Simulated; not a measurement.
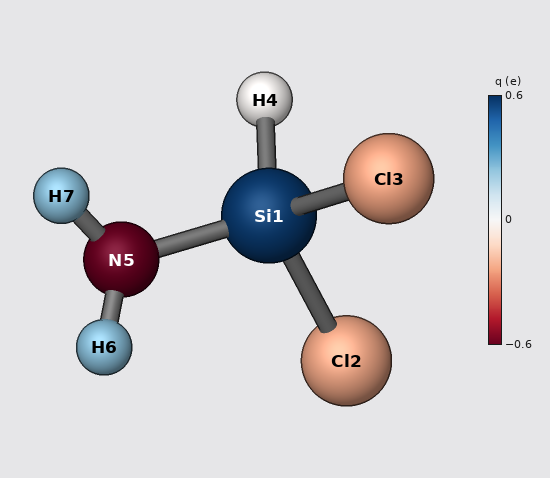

Atoms are coloured by their Mulliken charges. The geometry was computed by an optimisation with PBE0-D4/def2-TZVP. Method: RKS PBE0-D4/def2-TZVP.

**Which atom carries the highest charge (most positive or least negative)?**

Si1 (0.58 e).

**And the lowest?**

N5 (−0.60 e).

Give the Mulliken charges atom by atom.

```tsv
atom	value (e)
Si1	0.58
Cl2	−0.23
Cl3	−0.24
H4	−0.01
N5	−0.60
H6	0.25
H7	0.25
```

Mulliken values depend strongly on the basis set and can even reverse the polarity of a bond.

Timing: the PBE0-D4/def2-TZVP vibrational analysis behind this (7 atoms in its input) took 68 s of wall time on 8 threads of Intel Xeon at 2.5 GHz. The host was shared with other jobs. The program was a development build.
